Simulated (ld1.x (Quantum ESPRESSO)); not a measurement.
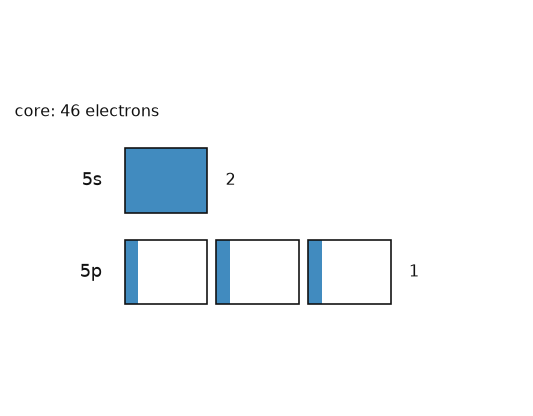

The valence shells of the reference configuration: a box for each of the 2l + 1 orbitals, shaded by the share of the shell that is filled, with the electron count at the right.

**Pseudopotential generation: In (part 1 of 2)**

- system: indium (In, Z = 49), core [Kr] 4d10, reference valence 5s2 5p1, valence charge 3.
- method: TM potential, Wu–Cohen, fully relativistic, made with ld1.x (Quantum ESPRESSO) 7.5

### Input
```
 &input
   title='In', zed=49., rel=2, dft='WC', iswitch=3,
   config='[Kr] 4d10 5s2 5p1 5d-2', rel_dist='average',
   nld=5, rlderiv=3.25, eminld=-3.0, emaxld=5.0, deld=0.02
 /
 &inputp
   pseudotype=2, tm=.true., lloc=0,
   nlcc=.true.,
   file_pseudopw='In.UPF', file_wfcaegen='ae.wfc', file_wfcncgen='nc.wfc', file_beta='beta', file_chi='chi'
 /
3
5P  2  1   1.00   0.00  3.00  3.00  0.0
5D  3  2  -2.00   0.10  2.30  2.30  0.0
5S  1  0   2.00   0.00  1.85  1.85  0.0
 &test
   configts(1)='5s2 5p1'
 /
```

### Input of the test run
```
 &input
   title='In', zed=49., rel=2, dft='WC', iswitch=2,
   config='[Kr] 4d10 5s2 5p1 5d-2', rel_dist='average'
 /
 &test
   file_pseudo='In.UPF', nconf=8,
   configts(1)='5s2 5p1',
   configts(2)='5s2 5p0',
   configts(3)='5s1 5p0',
   configts(4)='5s2 5p0.5',
   configts(5)='5s1 5p2',
   configts(6)='5s0 5p3',
   configts(7)='5s1 5p1',
   configts(8)='5s2 5p1.3'
 /
```

Hardware: 1 CPU thread, shared host.

Launched with:
```bash
ld1.x < In.in > In.out
```

### Output
```
     Program LD1 v.7.5
     --------------------------- All-electron run ----------------------------

     In
     dirac relativistic calculation

     atomic number is 49.00
     dft =WC   lsd =0 sic =0 latt =0  beta=0.20 tr2=1.0E-14
     Exchange-correlation= WC
                           (   1   4  11   4   0   0   0)
     mesh =1241 r(mesh) = 100.30140 a.u. xmin = -7.00 dx = 0.01250
     1 Ry =  13.60569312 eV, c = 137.03599908

     n l j   nl                  e(Ry)          e(Ha)          e(eV)
     Spin orbit split results
     1 0 0.5 1S 1( 2.00)     -2038.3342     -1019.1671    -27732.9490
     2 0 0.5 2S 1( 2.00)      -305.1065      -152.5532     -4151.1850
     2 1 0.5 2P 1( 2.00)      -284.5835      -142.2917     -3871.9557
     2 1 1.5 2P 1( 4.00)      -269.0821      -134.5411     -3661.0490
     3 0 0.5 3S 1( 2.00)       -57.8840       -28.9420      -787.5526
     3 1 0.5 3P 1( 2.00)       -49.5963       -24.7981      -674.7918
     3 1 1.5 3P 1( 4.00)       -46.7970       -23.3985      -636.7051
     4 0 0.5 4S 1( 2.00)        -8.7801        -4.3900      -119.4593
     4 1 0.5 4P 1( 2.00)        -6.0715        -3.0358       -82.6073
     4 1 1.5 4P 1( 4.00)        -5.5806        -2.7903       -75.9274
     3 2 1.5 3D 1( 4.00)       -32.1172       -16.0586      -436.9769
     3 2 2.5 3D 1( 6.00)       -31.5437       -15.7718      -429.1736
     4 2 1.5 4D 1( 4.00)        -1.4023        -0.7011       -19.0789
     4 2 2.5 4D 1( 6.00)        -1.3390        -0.6695       -18.2174
     5 0 0.5 5S 1( 2.00)        -0.6076        -0.3038        -8.2664
     5 1 0.5 5P 1( 0.33)        -0.1997        -0.0999        -2.7175
     5 1 1.5 5P 1( 0.67)        -0.1767        -0.0884        -2.4046
     Averaged results
     1 0     1S 1( 2.00)     -2038.3342     -1019.1671    -27732.9490
     2 0     2S 1( 2.00)      -305.1065      -152.5532     -4151.1850
     2 1     2P 1( 6.00)      -274.2493      -137.1246     -3731.3512
     3 0     3S 1( 2.00)       -57.8840       -28.9420      -787.5526
     3 1     3P 1( 6.00)       -47.7301       -23.8650      -649.4006
     4 0     4S 1( 2.00)        -8.7801        -4.3900      -119.4593
     4 1     4P 1( 6.00)        -5.7442        -2.8721       -78.1540
     3 2     3D 1(10.00)       -31.7731       -15.8865      -432.2949
     4 2     4D 1(10.00)        -1.3643        -0.6821       -18.5620
     5 0     5S 1( 2.00)        -0.6076        -0.3038        -8.2664
     5 1     5P 1( 1.00)        -0.1844        -0.0922        -2.5089

     final scf error:  1.5E-15 reached in  30 iterations

     Etot =  -11764.967642 Ry,   -5882.483821 Ha, -160070.539345 eV

     Ekin =   12362.409520 Ry,    6181.204760 Ha,  168199.150184 eV
     Encl =  -28553.203451 Ry,  -14276.601725 Ha, -388486.123828 eV
     Eh   =    4744.187053 Ry,    2372.093526 Ha,   64547.953156 eV
     Exc  =    -318.360764 Ry,    -159.180382 Ha,   -4331.518857 eV

     normalization and overlap integrals

     s(1S/1S) =  1.000000  <r> =   0.0297  <r2> =    0.0012  r(max) =   0.0192
     s(2S/2S) =  1.000000  <r> =   0.1281  <r2> =    0.0194  r(max) =   0.1090
     s(2P/2P) =  1.000000  <r> =   0.1085  <r2> =    0.0145  r(max) =   0.0838
     s(2P/2P) =  1.000000  <r> =   0.1137  <r2> =    0.0158  r(max) =   0.0881
     s(3S/3S) =  1.000000  <r> =   0.3485  <r2> =    0.1390  r(max) =   0.3153
     s(3P/3P) =  1.000000  <r> =   0.3395  <r2> =    0.1340  r(max) =   0.3037
     s(3P/3P) =  1.000000  <r> =   0.3506  <r2> =    0.1427  r(max) =   0.3114
     s(4S/4S) =  1.000000  <r> =   0.8478  <r2> =    0.8143  r(max) =   0.7658
     s(4P/4P) =  1.000000  <r> =   0.9009  <r2> =    0.9293  r(max) =   0.7951
     s(4P/4P) =  1.000000  <r> =   0.9316  <r2> =    0.9939  r(max) =   0.8255
     s(3D/3D) =  1.000000  <r> =   0.3224  <r2> =    0.1236  r(max) =   0.2581
     s(3D/3D) =  1.000000  <r> =   0.3259  <r2> =    0.1262  r(max) =   0.2581
     s(4D/4D) =  1.000000  <r> =   1.1743  <r2> =    1.6586  r(max) =   0.9237
     s(4D/4D) =  1.000000  <r> =   1.1915  <r2> =    1.7096  r(max) =   0.9354
     s(5S/5S) =  1.000000  <r> =   2.5978  <r2> =    7.7499  r(max) =   2.1612
     s(5P/5P) =  1.000000  <r> =   3.5578  <r2> =   15.0248  r(max) =   2.7406
     s(5P/5P) =  1.000000  <r> =   3.7434  <r2> =   16.6673  r(max) =   2.8811

     ------------------------ End of All-electron run ------------------------

     --------------------- Generating NC pseudopotential ---------------------

      Generating local pot.: lloc=0, matching radius rcloc =   1.8500

      Computing core charge for nlcc:

       r > 1.93 : true rho core
       r < 1.93 : rho core = a sin(br)/r    a=   2.62  b=   1.39

      Integrated core pseudo-charge :   4.79

     Fully relativistic calculation: |psi|^2

     Wfc 5P LC norm =  0.99996993 SC norm =  0.00002996 missing  0.00000011

     Wfc 5P LC norm =  0.99997295 SC norm =  0.00002436 missing  0.00000270

      Wfc   5P  rcut= 3.029  Using Troullier-Martins method

      Wfc   5P  rcut= 3.029  Using Troullier-Martins method

      Wfc   5D  rcut= 2.301  Using Troullier-Martins method

      Wfc   5D  rcut= 2.301  Using Troullier-Martins method

     ------------------- End of pseudopotential generation -------------------

     --------------------------- All-electron run ----------------------------

     In
     dirac relativistic calculation

     atomic number is 49.00
     dft =WC   lsd =0 sic =0 latt =0  beta=0.20 tr2=1.0E-14
     Exchange-correlation= WC
                           (   1   4  11   4   0   0   0)
     mesh =1241 r(mesh) = 100.30140 a.u. xmin = -7.00 dx = 0.01250
     1 Ry =  13.60569312 eV, c = 137.03599908

     n l j   nl                  e(Ry)          e(Ha)          e(eV)
     Spin orbit split results
     1 0 0.5 1S 1( 2.00)     -2038.3342     -1019.1671    -27732.9490
     2 0 0.5 2S 1( 2.00)      -305.1065      -152.5532     -4151.1850
     2 1 0.5 2P 1( 2.00)      -284.5835      -142.2917     -3871.9557
     2 1 1.5 2P 1( 4.00)      -269.0821      -134.5411     -3661.0490
     3 0 0.5 3S 1( 2.00)       -57.8840       -28.9420      -787.5526
     3 1 0.5 3P 1( 2.00)       -49.5963       -24.7981      -674.7918
     3 1 1.5 3P 1( 4.00)       -46.7970       -23.3985      -636.7051
     4 0 0.5 4S 1( 2.00)        -8.7801        -4.3900      -119.4593
     4 1 0.5 4P 1( 2.00)        -6.0715        -3.0358       -82.6073
     4 1 1.5 4P 1( 4.00)        -5.5806        -2.7903       -75.9274
     3 2 1.5 3D 1( 4.00)       -32.1172       -16.0586      -436.9769
     3 2 2.5 3D 1( 6.00)       -31.5437       -15.7718      -429.1736
     4 2 1.5 4D 1( 4.00)        -1.4023        -0.7011       -19.0789
     4 2 2.5 4D 1( 6.00)        -1.3390        -0.6695       -18.2174
     5 0 0.5 5S 1( 2.00)        -0.6076        -0.3038        -8.2664
     5 1 0.5 5P 1( 0.33)        -0.1997        -0.0999        -2.7175
     5 1 1.5 5P 1( 0.67)        -0.1767        -0.0884        -2.4046
     Averaged results
     1 0     1S 1( 2.00)     -2038.3342     -1019.1671    -27732.9490
     2 0     2S 1( 2.00)      -305.1065      -152.5532     -4151.1850
     2 1     2P 1( 6.00)      -274.2493      -137.1246     -3731.3512
     3 0     3S 1( 2.00)       -57.8840       -28.9420      -787.5526
     3 1     3P 1( 6.00)       -47.7301       -23.8650      -649.4006
     4 0     4S 1( 2.00)        -8.7801        -4.3900      -119.4593
     4 1     4P 1( 6.00)        -5.7442        -2.8721       -78.1540
     3 2     3D 1(10.00)       -31.7731       -15.8865      -432.2949
     4 2     4D 1(10.00)        -1.3643        -0.6821       -18.5620
     5 0     5S 1( 2.00)        -0.6076        -0.3038        -8.2664
     5 1     5P 1( 1.00)        -0.1844        -0.0922        -2.5089

     final scf error:  1.5E-15 reached in  30 iterations

     Etot =  -11764.967642 Ry,   -5882.483821 Ha, -160070.539345 eV

     Ekin =   12362.409520 Ry,    6181.204760 Ha,  168199.150184 eV
     Encl =  -28553.203451 Ry,  -14276.601725 Ha, -388486.123828 eV
     Eh   =    4744.187053 Ry,    2372.093526 Ha,   64547.953156 eV
     Exc  =    -318.360764 Ry,    -159.180382 Ha,   -4331.518857 eV

     normalization and overlap integrals

     s(1S/1S) =  1.000000  <r> =   0.0297  <r2> =    0.0012  r(max) =   0.0192
     s(2S/2S) =  1.000000  <r> =   0.1281  <r2> =    0.0194  r(max) =   0.1090
     s(2P/2P) =  1.000000  <r> =   0.1085  <r2> =    0.0145  r(max) =   0.0838
     s(2P/2P) =  1.000000  <r> =   0.1137  <r2> =    0.0158  r(max) =   0.0881
     s(3S/3S) =  1.000000  <r> =   0.3485  <r2> =    0.1390  r(max) =   0.3153
     s(3P/3P) =  1.000000  <r> =   0.3395  <r2> =    0.1340  r(max) =   0.3037
     s(3P/3P) =  1.000000  <r> =   0.3506  <r2> =    0.1427  r(max) =   0.3114
     s(4S/4S) =  1.000000  <r> =   0.8478  <r2> =    0.8143  r(max) =   0.7658
     s(4P/4P) =  1.000000  <r> =   0.9009  <r2> =    0.9293  r(max) =   0.7951
     s(4P/4P) =  1.000000  <r> =   0.9316  <r2> =    0.9939  r(max) =   0.8255
     s(3D/3D) =  1.000000  <r> =   0.3224  <r2> =    0.1236  r(max) =   0.2581
     s(3D/3D) =  1.000000  <r> =   0.3259  <r2> =    0.1262  r(max) =   0.2581
     s(4D/4D) =  1.000000  <r> =   1.1743  <r2> =    1.6586  r(max) =   0.9237
     s(4D/4D) =  1.000000  <r> =   1.1915  <r2> =    1.7096  r(max) =   0.9354
     s(5S/5S) =  1.000000  <r> =   2.5978  <r2> =    7.7499  r(max) =   2.1612
     s(5P/5P) =  1.000000  <r> =   3.5578  <r2> =   15.0248  r(max) =   2.7406
     s(5P/5P) =  1.000000  <r> =   3.7434  <r2> =   16.6673  r(max) =   2.8811

     ------------------------ End of All-electron run ------------------------

     Computing logarithmic derivative in   3.24446
     Computing logarithmic derivative in   3.24446
     Computing the partial wave expansion
       no projector for channel:   0
     R is outside the sphere for l=    1 j= 0.50
     R is outside the sphere for l=    1 j= 1.50
     R is outside the sphere for l=    2 j= 1.50
     R is outside the sphere for l=    2 j= 2.50

     ---------------------- Testing the pseudopotential ----------------------

     In
     dirac relativistic calculation

     atomic number is 49.00   valence charge is  3.00
     dft =WC   lsd =0 sic =0 latt =0  beta=0.20 tr2=1.0E-14
     mesh =1241 r(mesh) = 100.30140 xmin = -7.00 dx = 0.01250

     n l  j  nl             e AE (Ry)       e PS (Ry)    De AE-PS (Ry)
     1 0 0.5 5S   1( 2.00)       -0.60757       -0.60757        0.00000
     2 1 0.5 5P   1( 0.33)       -0.19974       -0.19973       -0.00000
     2 1 1.5 5P   1( 0.67)       -0.17674       -0.17674        0.00000

     eps = 9.5E-15  iter = 14

     Etot =  -11764.967642 Ry,   -5882.483821 Ha, -160070.539345 eV
     Etotps =    -7.894753 Ry,      -3.947377 Ha,    -107.413588 eV

     Ekin =       1.239718 Ry,       0.619859 Ha,      16.867228 eV
     Encl =      -6.344938 Ry,      -3.172469 Ha,     -86.327281 eV
     Ehrt =       2.772222 Ry,       1.386111 Ha,      37.718001 eV
     Ecxc =      -5.600307 Ry,      -2.800153 Ha,     -76.196053 eV
     (Ecc =      -3.937801 Ry,      -1.968901 Ha,     -53.576516 eV)
     Epseu=       0.038551 Ry,       0.019276 Ha,       0.524519 eV

     ---------------------- End of pseudopotential test ----------------------
```

### Output of the test run (extracts)
```
     ---------------------- Testing the pseudopotential ----------------------

     In
     dirac relativistic calculation

     atomic number is 49.00   valence charge is  3.00
     dft =WC   lsd =0 sic =0 latt =0  beta=0.20 tr2=1.0E-14
     mesh =1241 r(mesh) = 100.30140 xmin = -7.00 dx = 0.01250

     n l  j  nl             e AE (Ry)       e PS (Ry)    De AE-PS (Ry)
     1 0 0.5 5S   1( 2.00)       -0.60757       -0.60757        0.00000
     2 1 0.5 5P   1( 0.33)       -0.19974       -0.19973       -0.00000
     2 1 1.5 5P   1( 0.67)       -0.17674       -0.17674        0.00000

     eps = 9.7E-15  iter = 14

     Etot =  -11764.967642 Ry,   -5882.483821 Ha, -160070.539345 eV
     Etotps =    -7.894753 Ry,      -3.947377 Ha,    -107.413588 eV

     Ekin =       1.239718 Ry,       0.619859 Ha,      16.867228 eV
     Encl =      -6.344938 Ry,      -3.172469 Ha,     -86.327281 eV
     Ehrt =       2.772222 Ry,       1.386111 Ha,      37.718001 eV
     Ecxc =      -5.600307 Ry,      -2.800153 Ha,     -76.196053 eV
     (Ecc =      -3.937801 Ry,      -1.968901 Ha,     -53.576516 eV)
     Epseu=       0.038551 Ry,       0.019276 Ha,       0.524519 eV

     ---------------------- End of pseudopotential test ----------------------

     ---------------------- Testing the pseudopotential ----------------------

     In
     dirac relativistic calculation

     atomic number is 49.00   valence charge is  3.00
     dft =WC   lsd =0 sic =0 latt =0  beta=0.20 tr2=1.0E-14
     mesh =1241 r(mesh) = 100.30140 xmin = -7.00 dx = 0.01250

     n l  j  nl             e AE (Ry)       e PS (Ry)    De AE-PS (Ry)
     1 0 0.5 5S   1( 2.00)       -1.10301       -1.10865        0.00564  !
     2 1 0.5 5P   1( 0.00)       -0.64085       -0.64478        0.00393
     2 1 1.5 5P   1( 0.00)       -0.60828       -0.61194        0.00366

     eps = 9.0E-17  iter =  9

     Etot =  -11764.573553 Ry,   -5882.286776 Ha, -160065.177483 eV
     Etotps =    -7.499392 Ry,      -3.749696 Ha,    -102.034428 eV
     dEtot_ae =       0.394090 Ry
     dEtot_ps =       0.395361 Ry,   Delta E=      -0.001271 Ry

     Ekin =       0.908705 Ry,       0.454353 Ha,      12.363568 eV
     Encl =      -4.633855 Ry,      -2.316927 Ha,     -63.046808 eV
     Ehrt =       1.462086 Ry,       0.731043 Ha,      19.892698 eV
     Ecxc =      -5.236329 Ry,      -2.618164 Ha,     -71.243885 eV
     (Ecc =      -3.937801 Ry,      -1.968901 Ha,     -53.576516 eV)

     ---------------------- End of pseudopotential test ----------------------

     ---------------------- Testing the pseudopotential ----------------------

     In
     dirac relativistic calculation

     atomic number is 49.00   valence charge is  3.00
     dft =WC   lsd =0 sic =0 latt =0  beta=0.20 tr2=1.0E-14
     mesh =1241 r(mesh) = 100.30140 xmin = -7.00 dx = 0.01250

     n l  j  nl             e AE (Ry)       e PS (Ry)    De AE-PS (Ry)
     1 0 0.5 5S   1( 1.00)       -1.74087       -1.77105        0.03018  !
     2 1 0.5 5P   1( 0.00)       -1.21530       -1.23861        0.02332  !
     2 1 1.5 5P   1( 0.00)       -1.17124       -1.19319        0.02195  !

     eps = 2.1E-17  iter =  7

     Etot =  -11763.155250 Ry,   -5881.577625 Ha, -160045.880486 eV
     Etotps =    -6.064626 Ry,      -3.032313 Ha,     -82.513435 eV
     dEtot_ae =       1.812393 Ry
     dEtot_ps =       1.830127 Ry,   Delta E=      -0.017735 Ry

     Ekin =       0.524129 Ry,       0.262065 Ha,       7.131141 eV
     Encl =      -2.366650 Ry,      -1.183325 Ha,     -32.199914 eV
     Ehrt =       0.389114 Ry,       0.194557 Ha,       5.294167 eV
     Ecxc =      -4.611219 Ry,      -2.305609 Ha,     -62.738829 eV
     (Ecc =      -3.937801 Ry,      -1.968901 Ha,     -53.576516 eV)

     ---------------------- End of pseudopotential test ----------------------

     ---------------------- Testing the pseudopotential ----------------------

     In
     dirac relativistic calculation

     atomic number is 49.00   valence charge is  3.00
     dft =WC   lsd =0 sic =0 latt =0  beta=0.20 tr2=1.0E-14
     mesh =1241 r(mesh) = 100.30140 xmin = -7.00 dx = 0.01250

     n l  j  nl             e AE (Ry)       e PS (Ry)    De AE-PS (Ry)
     1 0 0.5 5S   1( 2.00)       -0.84332       -0.84500        0.00168
     2 1 0.5 5P   1( 0.17)       -0.40875       -0.40978        0.00103
     2 1 1.5 5P   1( 0.33)       -0.38104       -0.38198        0.00094

     eps = 3.4E-16  iter =  9

     Etot =  -11764.825102 Ry,   -5882.412551 Ha, -160068.599980 eV
     Etotps =    -7.752027 Ry,      -3.876013 Ha,    -105.471700 eV
     dEtot_ae =       0.142541 Ry
     dEtot_ps =       0.142726 Ry,   Delta E=      -0.000185 Ry

     Ekin =       1.106470 Ry,       0.553235 Ha,      15.054298 eV
     Encl =      -5.544522 Ry,      -2.772261 Ha,     -75.437068 eV
     Ehrt =       2.095249 Ry,       1.047624 Ha,      28.507309 eV
     Ecxc =      -5.432502 Ry,      -2.716251 Ha,     -73.912955 eV
     (Ecc =      -3.937801 Ry,      -1.968901 Ha,     -53.576516 eV)
     Epseu=       0.023278 Ry,       0.011639 Ha,       0.316716 eV

     ---------------------- End of pseudopotential test ----------------------

     ---------------------- Testing the pseudopotential ----------------------

     In
     dirac relativistic calculation

     atomic number is 49.00   valence charge is  3.00
     dft =WC   lsd =0 sic =0 latt =0  beta=0.20 tr2=1.0E-14
     mesh =1241 r(mesh) = 100.30140 xmin = -7.00 dx = 0.01250

     n l  j  nl             e AE (Ry)       e PS (Ry)    De AE-PS (Ry)
     1 0 0.5 5S   1( 1.00)       -0.68028       -0.68403        0.00375
     2 1 0.5 5P   1( 0.67)       -0.25522       -0.25648        0.00126
     2 1 1.5 5P   1( 1.33)       -0.22946       -0.23030        0.00084

     eps = 6.4E-15  iter = 11

     Etot =  -11764.534716 Ry,   -5882.267358 Ha, -160064.649077 eV
     Etotps =    -7.460427 Ry,      -3.730213 Ha,    -101.504279 eV
     dEtot_ae =       0.432927 Ry
     dEtot_ps =       0.434326 Ry,   Delta E=      -0.001399 Ry

     Ekin =       1.382462 Ry,       0.691231 Ha,      18.809349 eV
     Encl =      -6.063060 Ry,      -3.031530 Ha,     -82.492135 eV
     Ehrt =       2.578190 Ry,       1.289095 Ha,      35.078056 eV
     Ecxc =      -5.444575 Ry,      -2.722287 Ha,     -74.077212 eV
     (Ecc =      -3.937801 Ry,      -1.968901 Ha,     -53.576516 eV)
     Epseu=       0.086557 Ry,       0.043278 Ha,       1.177662 eV

     ---------------------- End of pseudopotential test ----------------------

     ---------------------- Testing the pseudopotential ----------------------

     In
     dirac relativistic calculation

     atomic number is 49.00   valence charge is  3.00
     dft =WC   lsd =0 sic =0 latt =0  beta=0.20 tr2=1.0E-14
     mesh =1241 r(mesh) = 100.30140 xmin = -7.00 dx = 0.01250

     n l  j  nl             e AE (Ry)       e PS (Ry)    De AE-PS (Ry)
     1 0 0.5 5S   1( 0.00)       -0.74367       -0.75116        0.00750  !
     2 1 0.5 5P   1( 1.00)       -0.30294       -0.30564        0.00270
     2 1 1.5 5P   1( 2.00)       -0.27470       -0.27652        0.00182

     eps = 4.7E-15  iter = 10

     Etot =  -11764.083722 Ry,   -5882.041861 Ha, -160058.513001 eV
     Etotps =    -7.005344 Ry,      -3.502672 Ha,     -95.312565 eV
     dEtot_ae =       0.883920 Ry
     dEtot_ps =       0.889409 Ry,   Delta E=      -0.005489 Ry

     Ekin =       1.558833 Ry,       0.779417 Ha,      21.209004 eV
     Encl =      -5.833411 Ry,      -2.916705 Ha,     -79.367599 eV
     Ehrt =       2.436305 Ry,       1.218152 Ha,      33.147616 eV
     Ecxc =      -5.309255 Ry,      -2.654628 Ha,     -72.236100 eV
     (Ecc =      -3.937801 Ry,      -1.968901 Ha,     -53.576516 eV)
     Epseu=       0.142184 Ry,       0.071092 Ha,       1.934513 eV

     ---------------------- End of pseudopotential test ----------------------
```

(Continued in part 2.) Outcome of the run: generated, with a ghost state.

Run time: the run behind this needed 2.7 s on one thread (processor not recorded).
